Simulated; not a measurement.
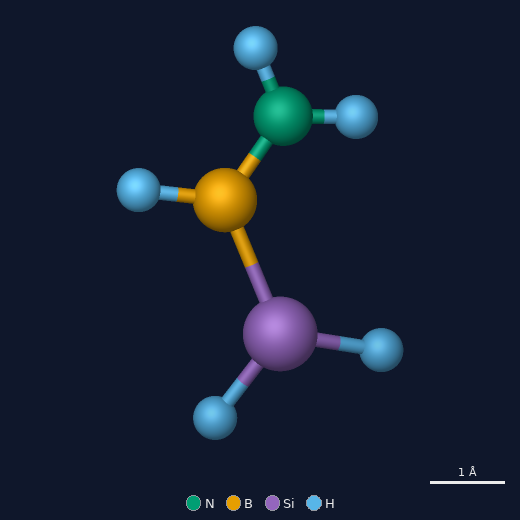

Ball-and-stick drawing of a structure.

State: neutral, doublet. The computed structure is the end point of a PBE0-D4/def2-TZVP optimisation. No frequency run is at hand to confirm it as a minimum.

Description:

The molecule is BH₅NSi. The point group is C1. It is an open-shell species. Coordination, clear cases only: 1 N trigonal planar; 1 B trigonal planar.

More results for the same structure follow; atom numbers are the same in all pictures, views and colours differ.

### Dipole moment

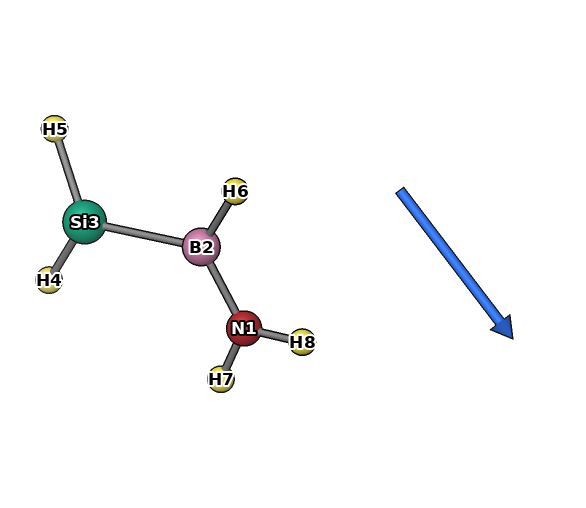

The arrow beside the molecule shows the direction of the dipole moment, from the negative to the positive end (its length means nothing). No frequency run is at hand to confirm it as a minimum. Method: UKS PBE0-D4/def2-TZVP.

> How large is the dipole moment?

2.20 D; it points from the side of H5 to the side of H8 (the outermost atoms at the two ends).

### Charges

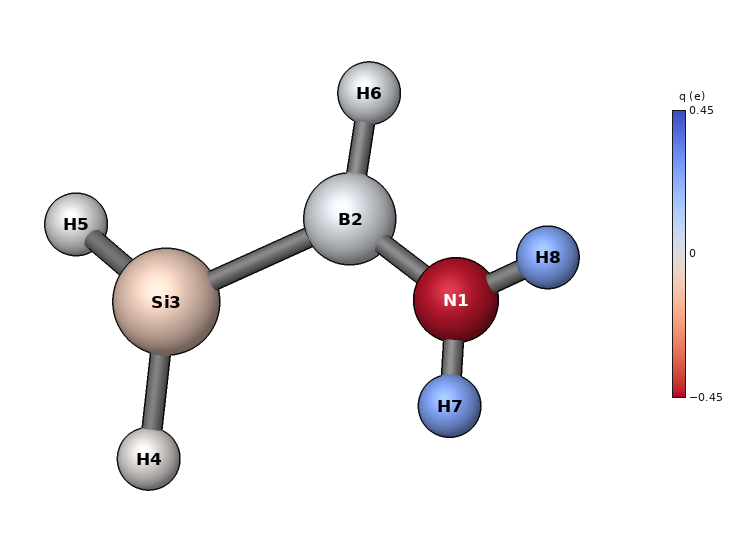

Atoms are coloured by their Mulliken charges. No frequency run is at hand to confirm it as a minimum. Method: UKS PBE0-D4/def2-TZVP.

List the Mulliken charges.

| atom | value (e) |
| --- | --- |
| N1 | −0.43 |
| B2 | 0.02 |
| Si3 | −0.08 |
| H4 | −0.01 |
| H5 | 0.00 |
| H6 | 0.01 |
| H7 | 0.24 |
| H8 | 0.25 |

### Electronic properties

No frequency run is at hand to confirm it as a minimum. Method: UKS B3LYP-D4/def2-TZVPP.

Computed properties:

- ⟨S²⟩ of the determinant: 0.754
- dispersion correction: −20.0 kJ/mol

Mulliken values depend strongly on the basis set and can even reverse the polarity of a bond.

Wall-clock times with 8 atoms in the input: B3LYP-D4/def2-TZVPP, 3.8 s; PBE0-D4/def2-TZVP, 27 s. They ran on 2 threads of Arm Neoverse V1. Launch command: `dft run in.yaml --threads 2 --pin off --events-out ev --progress --plain --max-ram 4352MiB`. This isn't a like-for-like benchmark. The hosts were shared, and the program was a development build.
